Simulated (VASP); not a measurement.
# Ga2Au3: core-level shifts

Which atoms of Ga2Au3 bind their core electrons more tightly, and does the hole change the order?

Calculated with VASP 6.6.1; PBE; plane waves and PAW (Ga_d, Au), in the first sound run; inputs show where later runs differ.

## Step 1: Starting point

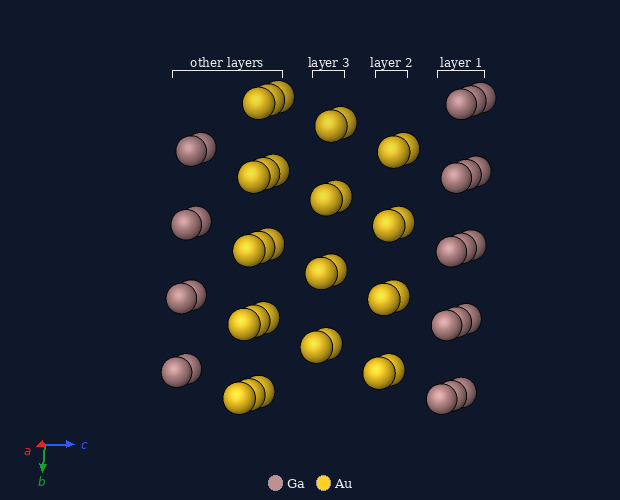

Start, viewed from the side, with the c axis across the page; gallium pink, gold yellow. 1×2×1 cells are drawn. Some periodic images of atoms are drawn too.

The cell holds 20 atoms: 8 Ga and 12 Au. Its edges and angles: a = 5.883 Å, b = 5.883 Å, c = 23.607 Å, α = 90.0°, β = 90.0°, γ = 60.0°. It derives from Au. Overlayer: added Ga, how one layer, both faces. Regions: layer 1, 4 atoms (4 Ga); layer 2, 4 atoms (4 Au); layer 3, 4 atoms (4 Au); other layers, 8 atoms (4 Au and 4 Ga). Vacuum lies along c.

## Step 2: Relaxation

The free atoms are relaxed first inside the given cell, which is kept (ISIF = 0), since local probes depend on the positions.

INCAR reads:

```
SYSTEM = Ga2Au3
PREC = Normal
ENCUT = 330
EDIFF = 1E-05
NELM = 100
ISMEAR = 0
SIGMA = 0.1
LREAL = Auto
ALGO = Fast
GGA = PE
NBANDS = 146
LASPH = .TRUE.
LWAVE = .FALSE.
LCHARG = .FALSE.
KPAR = 2
NCORE = 4
IBRION = 2
NSW = 50
ISIF = 0
EDIFFG = -0.05
```

POSCAR reads:

```
Ga2Au3
1.0
    5.8831284195      0.0000000000      0.0000000000
    2.9415642097      5.0949386650      0.0000000000
    0.0000000000      0.0000000000     23.6071084793
Ga Au
8 12
Selective dynamics
Direct
    0.0000000000      0.0000000000      0.7034791450  T T T
    0.5000000000      0.0000000000      0.7034791450  T T T
    0.0000000000      0.5000000000      0.7034791450  T T T
    0.5000000000      0.5000000000      0.7034791450  T T T
    0.8333333330      0.3333333330      0.2965208550  T T T
    0.3333333330      0.3333333330      0.2965208550  T T T
    0.8333333330      0.8333333330      0.2965208550  T T T
    0.3333333330      0.8333333330      0.2965208550  T T T
    0.8333333330      0.3333333330      0.6017395720  T T T
    0.3333333330      0.3333333330      0.6017395720  T T T
    0.8333333330      0.8333333330      0.6017395720  T T T
    0.3333333330      0.8333333330      0.6017395720  T T T
    0.1666666670      0.1666666670      0.5000000000  F F F
    0.6666666670      0.1666666670      0.5000000000  F F F
    0.1666666670      0.6666666670      0.5000000000  F F F
    0.6666666670      0.6666666670      0.5000000000  F F F
    0.0000000000      0.0000000000      0.3982604280  T T T
    0.5000000000      0.0000000000      0.3982604280  T T T
    0.0000000000      0.5000000000      0.3982604280  T T T
    0.5000000000      0.5000000000      0.3982604280  T T T
```

KPOINTS reads:

```
Automatic mesh
0
Gamma
4 4 1
0 0 0
```

Potentials, in the order of the species: Ga_d and Au (PBE family, release 64).

Started as:

```sh
$ mpirun -np 8 vasp_std
```

The log of the run:

```text
[banner, memory and clock lines left out]
running    8 mpi-ranks, on    1 nodes
 distrk:  each k-point on    4 cores,    2 groups
 distr:  one band on    4 cores,    1 groups

 POSCAR found type information on POSCAR GaAu
 POSCAR found :  2 types and      20 ions
 LDA part: xc-table for (Slater+PW92), standard interpolation
 POSCAR, INCAR and KPOINTS ok, starting setup
 FFT: planning ... GRIDC
 FFT: planning ... GRID_SOFT
 FFT: planning ... GRID
 WAVECAR not read
 entering main loop
       N       E                     dE             d eps       ncg     rms          rms(c)
DAV:   1     0.234072260517E+04    0.23407E+04   -0.76390E+04  1216   0.153E+03
DAV:   2     0.279557831102E+03   -0.20612E+04   -0.19597E+04  1424   0.446E+02
DAV:   3    -0.397498691917E+02   -0.31931E+03   -0.29113E+03  1344   0.154E+02
DAV:   4    -0.664158172357E+02   -0.26666E+02   -0.25999E+02  1560   0.467E+01
DAV:   5    -0.671392616183E+02   -0.72344E+00   -0.71877E+00  1536   0.763E+00    0.252E+01
RMM:   6    -0.640558572100E+02    0.30834E+01   -0.22083E+01  1321   0.105E+01    0.235E+01
RMM:   7    -0.613839715801E+02    0.26719E+01   -0.15815E+00  1517   0.423E+00    0.145E+01
RMM:   8    -0.612733893904E+02    0.11058E+00   -0.62081E-01  1588   0.184E+00    0.353E+00
RMM:   9    -0.612304017095E+02    0.42988E-01   -0.10654E-01  1739   0.845E-01    0.351E-01
RMM:  10    -0.612256436876E+02    0.47580E-02   -0.21738E-02  1701   0.317E-01    0.227E-01
RMM:  11    -0.612201346873E+02    0.55090E-02   -0.99024E-03  1610   0.231E-01    0.140E-01
RMM:  12    -0.612202335995E+02   -0.98912E-04   -0.18996E-03  1722   0.119E-01    0.601E-02
RMM:  13    -0.612193304122E+02    0.90319E-03   -0.12722E-03  1526   0.691E-02    0.468E-02
RMM:  14    -0.612196109380E+02   -0.28053E-03   -0.64748E-04  1429   0.501E-02    0.306E-02
RMM:  15    -0.612203419997E+02   -0.73106E-03   -0.29447E-04  1229   0.328E-02    0.149E-02
RMM:  16    -0.612211345106E+02   -0.79251E-03   -0.25460E-04  1046   0.278E-02    0.133E-02
RMM:  17    -0.612215348610E+02   -0.40035E-03   -0.47387E-05   803   0.182E-02    0.863E-03
RMM:  18    -0.612220872076E+02   -0.55235E-03   -0.50742E-05   808   0.136E-02    0.446E-03
RMM:  19    -0.612221759091E+02   -0.88701E-04   -0.15208E-05   719   0.104E-02    0.221E-03
RMM:  20    -0.612221938247E+02   -0.17916E-04   -0.52138E-06   702   0.712E-03    0.174E-03
RMM:  21    -0.612221983513E+02   -0.45266E-05   -0.23342E-06   678   0.474E-03
   1 F= -.61222198E+02 E0= -.61194952E+02  d E =-.612222E+02
 curvature:   0.00 expect dE= 0.000E+00 dE for cont linesearch  0.000E+00
 trial: gam= 0.00000 g(F)=  0.612E-02 g(S)=  0.000E+00 ort = 0.000E+00 (trialstep = 0.100E+01)
 search vector abs. value=  0.612E-02
 bond charge predicted
       N       E                     dE             d eps       ncg     rms          rms(c)
DAV:   1    -0.612222936155E+02   -0.99791E-04   -0.16417E+00  1360   0.297E+00    0.148E-01
RMM:   2    -0.612256819307E+02   -0.33883E-02   -0.35274E-02  1362   0.756E-01    0.732E-02
RMM:   3    -0.612274059502E+02   -0.17240E-02   -0.17769E-02  1736   0.384E-01    0.519E-02
RMM:   4    -0.612275695214E+02   -0.16357E-03   -0.24123E-03  1831   0.132E-01    0.468E-02
RMM:   5    -0.612275667384E+02    0.27830E-05   -0.38566E-04  1554   0.578E-02    0.320E-02
RMM:   6    -0.612275987816E+02   -0.32043E-04   -0.34897E-04  1168   0.468E-02    0.409E-02
RMM:   7    -0.612275606757E+02    0.38106E-04   -0.76849E-05  1106   0.239E-02    0.604E-03
RMM:   8    -0.612275681000E+02   -0.74242E-05   -0.95121E-05  1075   0.232E-02
   2 F= -.61227568E+02 E0= -.61198595E+02  d E =-.536975E-02
 trial-energy change:   -0.005370  1 .order   -0.005267   -0.006122   -0.004412
 step:   2.3876(harm=  3.5798)  dis= 0.01209  next Energy=   -61.230903 (dE=-0.870E-02)
 bond charge predicted
       N       E                     dE             d eps       ncg     rms          rms(c)
DAV:   1    -0.612224960512E+02    0.50646E-02   -0.31658E+00  1336   0.412E+00    0.202E-01
RMM:   2    -0.612290455719E+02   -0.65495E-02   -0.68158E-02  1369   0.107E+00    0.102E-01
RMM:   3    -0.612324084180E+02   -0.33628E-02   -0.34518E-02  1714   0.544E-01    0.721E-02
RMM:   4    -0.612327329849E+02   -0.32457E-03   -0.47883E-03  1848   0.190E-01    0.642E-02
RMM:   5    -0.612327320850E+02    0.89989E-06   -0.77920E-04  1696   0.823E-02    0.449E-02
RMM:   6    -0.612327903052E+02   -0.58220E-04   -0.64204E-04  1210   0.624E-02    0.545E-02
RMM:   7    -0.612327217426E+02    0.68563E-04   -0.13446E-04  1269   0.310E-02    0.857E-03
RMM:   8    -0.612327294518E+02   -0.77092E-05   -0.12721E-04  1105   0.260E-02    0.167E-02
RMM:   9    -0.612327253481E+02    0.41037E-05   -0.17596E-05   751   0.156E-02
   3 F= -.61232725E+02 E0= -.61201346E+02  d E =-.105270E-01
 curvature:  -1.41 expect dE=-0.146E-02 dE for cont linesearch -0.146E-02
 trial: gam=-0.24228 g(F)=  0.104E-02 g(S)=  0.000E+00 ort = 0.252E-02 (trialstep = 0.128E+01)
 search vector abs. value=  0.177E-03
 reached required accuracy - stopping structural energy minimisation
```

The job ended after 42 s (8 MPI ranks of Intel Xeon Platinum 8488C (Sapphire Rapids), shared host; peak memory 1.6 GiB; 5.3 min of CPU time).

The logs omit lines about the potential files and the build; timing stands in the text.

OUTCAR, selected parts (step 2):

```text
ion  position               nearest neighbor table
   1  0.000  0.000  0.703-   9 2.94  12 2.94  11 2.94
   2  0.500  0.000  0.703-  10 2.94  11 2.94  12 2.94
   3  0.000  0.500  0.703-  11 2.94  10 2.94   9 2.94
   4  0.500  0.500  0.703-  12 2.94   9 2.94  10 2.94
   5  0.833  0.333  0.297-  17 2.94  20 2.94  19 2.94
   6  0.333  0.333  0.297-  18 2.94  19 2.94  20 2.94
   7  0.833  0.833  0.297-  19 2.94  18 2.94  17 2.94
   8  0.333  0.833  0.297-  20 2.94  17 2.94  18 2.94
   9  0.833  0.333  0.602-  14 2.94  16 2.94  13 2.94  11 2.94  11 2.94  10 2.94  10 2.94  12 2.94
                            12 2.94   1 2.94   4 2.94   3 2.94
  10  0.333  0.333  0.602-  13 2.94  15 2.94  14 2.94  12 2.94  12 2.94   9 2.94   9 2.94  11 2.94
                            11 2.94   2 2.94   3 2.94   4 2.94
  11  0.833  0.833  0.602-  16 2.94  14 2.94  15 2.94   9 2.94   9 2.94  12 2.94  12 2.94  10 2.94
                            10 2.94   3 2.94   2 2.94   1 2.94
  12  0.333  0.833  0.602-  15 2.94  13 2.94  16 2.94  10 2.94  10 2.94  11 2.94  11 2.94   9 2.94
                             9 2.94   4 2.94   1 2.94   2 2.94
  13  0.167  0.167  0.500-  10 2.94  19 2.94  18 2.94  17 2.94  12 2.94   9 2.94  15 2.94  15 2.94
                            14 2.94  14 2.94  16 2.94  16 2.94
  14  0.667  0.167  0.500-   9 2.94  20 2.94  17 2.94  18 2.94  11 2.94  10 2.94  16 2.94  16 2.94
                            13 2.94  13 2.94  15 2.94  15 2.94
  15  0.167  0.667  0.500-  12 2.94  17 2.94  20 2.94  19 2.94  10 2.94  11 2.94  13 2.94  13 2.94
                            16 2.94  16 2.94  14 2.94  14 2.94
  16  0.667  0.667  0.500-  11 2.94  18 2.94  19 2.94  20 2.94   9 2.94  12 2.94  14 2.94  14 2.94
                            15 2.94  15 2.94  13 2.94  13 2.94
  17  0.000  0.000  0.398-  15 2.94  14 2.94  13 2.94  19 2.94  19 2.94  18 2.94  18 2.94  20 2.94
                            20 2.94   5 2.94   8 2.94   7 2.94
  18  0.500  0.000  0.398-  16 2.94  13 2.94  14 2.94  20 2.94  20 2.94  17 2.94  17 2.94  19 2.94
                            19 2.94   6 2.94   7 2.94   8 2.94
  19  0.000  0.500  0.398-  13 2.94  16 2.94  15 2.94  17 2.94  17 2.94  20 2.94  20 2.94  18 2.94
                            18 2.94   7 2.94   6 2.94   5 2.94
  20  0.500  0.500  0.398-  14 2.94  15 2.94  16 2.94  18 2.94  18 2.94  19 2.94  19 2.94  17 2.94
                            17 2.94   8 2.94   5 2.94   6 2.94

  LATTYP: Found a hexagonal cell.
 ALAT       =     5.8831284195
 C/A-ratio  =     4.0126794447

 Subroutine GETGRP returns: Found 12 space group operations
 (whereof  6 operations were pure point group operations)

The static configuration has the point symmetry C_3v.
 The point group associated with its full space group is D_3d.

 Found      4 irreducible k-points:

   k-points           NKPTS =      4   k-points in BZ     NKDIM =      4   number of bands    NBANDS=    146

   dimension x,y,z NGX =    28 NGY =   28 NGZ =  108
   dimension x,y,z NGXF=    56 NGYF=   56 NGZF=  216

   ENCUT  =  330.0 eV  24.25 Ry    4.92 a.u.   8.71  8.71 34.97*2*pi/ulx,y,z

   NELECT =     236.0000    total number of electrons

 k-points in reciprocal lattice and weights: Automatic mesh
   0.00000000  0.00000000  0.00000000       0.062
   0.25000000  0.00000000  0.00000000       0.375
   0.50000000  0.00000000  0.00000000       0.188
   0.50000000  0.25000000  0.00000000       0.375

 average (electrostatic) potential at core
       1 -68.4765       2 -68.4765       3 -68.4765       4 -68.4765       5 -68.4767
       6 -68.4767       7 -68.4767       8 -68.4767       9 -71.8958      10 -71.8958
      11 -71.8958      12 -71.8958      13 -71.5388      14 -71.5388      15 -71.5388
      16 -71.5388      17 -71.8959      18 -71.8959      19 -71.8959      20 -71.8959

 E-fermi :   1.7867

 k-point     1 :       0.0000    0.0000    0.0000
  band No.  band energies     occupation
    ...
    114       0.0504      2.00000
    115       0.2996      2.00000
    116       0.4408      2.00000
    117       0.4408      2.00000
    118       0.4408      2.00000
    119       1.9810      0.00599
    120       1.9810      0.00599
    121       1.9810      0.00599
    122       2.6506      0.00000
    123       2.6506      0.00000
    ...

 k-point     2 :       0.2500    0.0000    0.0000
  band No.  band energies     occupation
    ...
    116       1.3441      2.00000
    117       1.3441      2.00000
    118       1.4405      2.00000
    119       1.7315      1.56447
    120       1.7315      1.56446
    121       2.0104      0.00156
    122       2.2988      0.00000
    123       2.2988      0.00000
    124       2.5532      0.00000
    125       3.1260      0.00000
    ...

 k-point     3 :       0.5000    0.0000    0.0000
  band No.  band energies     occupation
    ...
    112      -0.2833      2.00000
    113       0.8455      2.00000
    114       0.8455      2.00000
    115       1.5235      1.99980
    116       1.5235      1.99980
    117       2.2106      0.00000
    118       2.2106      0.00000
    119       2.9679      0.00000
    120       2.9679      0.00000
    121       3.0940      0.00000
    ...

  energy-cutoff  :      330.00
  volume of cell :      707.60
      direct lattice vectors                 reciprocal lattice vectors
     5.883128420  0.000000000  0.000000000     0.169977592 -0.098136608  0.000000000
     2.941564210  5.094938665  0.000000000     0.000000000  0.196273217  0.000000000
     0.000000000  0.000000000 23.607108479     0.000000000  0.000000000  0.042360122

 POSITION                                       TOTAL-FORCE (eV/Angst)
 -----------------------------------------------------------------------------------
      0.00000      0.00000     16.59910         0.000000     -0.000000     -0.028986
      2.94156      0.00000     16.59910         0.000000     -0.000000     -0.028986
      1.47078      2.54747     16.59910        -0.000000     -0.000000     -0.028986
      4.41235      2.54747     16.59910         0.000000     -0.000000     -0.028986
      5.88313      1.69831      7.00801        -0.000000     -0.000000      0.028986
      2.94156      1.69831      7.00801        -0.000000      0.000000      0.028986
      7.35391      4.24578      7.00801         0.000000      0.000000      0.028986
      4.41235      4.24578      7.00801         0.000000      0.000000      0.028986
      5.88313      1.69831     14.21742        -0.000000      0.000000      0.043072
      2.94156      1.69831     14.21742        -0.000000     -0.000000      0.043072
      7.35391      4.24578     14.21742        -0.000000     -0.000000      0.043072
      4.41235      4.24578     14.21742        -0.000000     -0.000000      0.043072
      1.47078      0.84916     11.80355        -0.000000      0.000000      0.000000
      4.41235      0.84916     11.80355         0.000000      0.000000      0.000000
      2.94156      3.39663     11.80355        -0.000000      0.000000      0.000000
      5.88313      3.39663     11.80355        -0.000000      0.000000      0.000000
      0.00000      0.00000      9.38968         0.000000      0.000000     -0.043072
      2.94156      0.00000      9.38968         0.000000      0.000000     -0.043072
      1.47078      2.54747      9.38968        -0.000000      0.000000     -0.043072
      4.41235      2.54747      9.38968         0.000000      0.000000     -0.043072
 -----------------------------------------------------------------------------------
    total drift:                                0.000058      0.000033      0.004960

  FREE ENERGIE OF THE ION-ELECTRON SYSTEM (eV)
  ---------------------------------------------------
  free  energy   TOTEN  =       -61.2327253481 eV

  energy  without entropy=      -61.1699674274  energy(sigma->0) =      -61.20134639

 reached required accuracy - stopping structural energy minimisation

[... 1 further part left out ...]
```

The run keeps the 12 symmetry operations of its start, so it cannot find a distortion of lower symmetry.

The steps of the relaxation:

```csv
step,energy less that of the first step (eV),largest force (eV/Å)
1,0.0000,0.1050
2,-0.0054,0.0748
3,-0.0105,0.0431
```

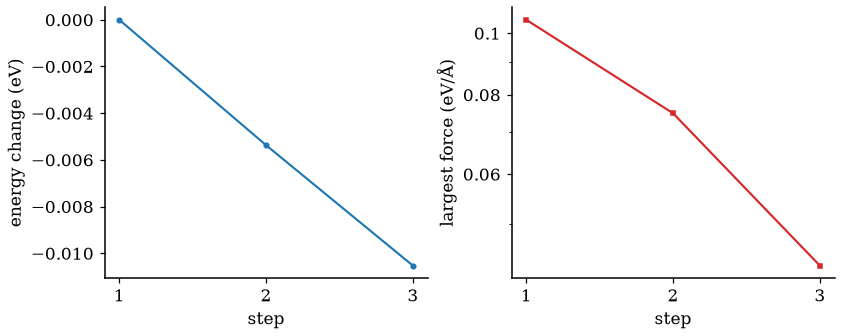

Energy and largest force along the relaxation.

The atoms that moved most (Å):

```csv
atom,dx,dy,dz,length
Au12,0.000,0.000,0.012,0.012
Au11,0.000,0.000,0.012,0.012
Au10,0.000,0.000,0.012,0.012
Au9,0.000,0.000,0.012,0.012
Au20,0.000,0.000,-0.012,0.012
Au19,0.000,0.000,-0.012,0.012
Au18,0.000,0.000,-0.012,0.012
Au17,0.000,0.000,-0.012,0.012
```

Final coordinates:

```xyz
20
Lattice="5.8831 0.0000 0.0000 2.9416 5.0949 0.0000 0.0000 0.0000 23.6071" Properties=species:S:1:pos:R:3
Ga    0.0000    0.0000   16.5991
Ga    2.9416    0.0000   16.5991
Ga    1.4708    2.5475   16.5991
Ga    4.4123    2.5475   16.5991
Ga    5.8831    1.6983    7.0080
Ga    2.9416    1.6983    7.0080
Ga    7.3539    4.2458    7.0080
Ga    4.4123    4.2458    7.0080
Au    5.8831    1.6983   14.2174
Au    2.9416    1.6983   14.2174
Au    7.3539    4.2458   14.2174
Au    4.4123    4.2458   14.2174
Au    1.4708    0.8492   11.8036
Au    4.4123    0.8492   11.8036
Au    2.9416    3.3966   11.8036
Au    5.8831    3.3966   11.8036
Au    0.0000    0.0000    9.3897
Au    2.9416    0.0000    9.3897
Au    1.4708    2.5475    9.3897
Au    4.4123    2.5475    9.3897
```

Numbers from this step:

* free energy (TOTEN): -61.2327 eV
* energy at zero smearing: -61.2013 eV
* Fermi energy: 1.787 eV

The forces on the free atoms are under 0.05 eV/Å.

(Part 1 of 4 ends here.)

[Lines on the potential files, build, host, timing and source positions are cut from VASP's logs without a mark.]

[Logs are printed without paths, hosts, clocks, repeated set-up lines and the standing remarks that a program may print on its own settings, such as how far it seeks lower states.]

[Hosts, paths, dates, database ids (printed as entryN), source tags and the programs' standing remarks are cut or masked in the printed files.]
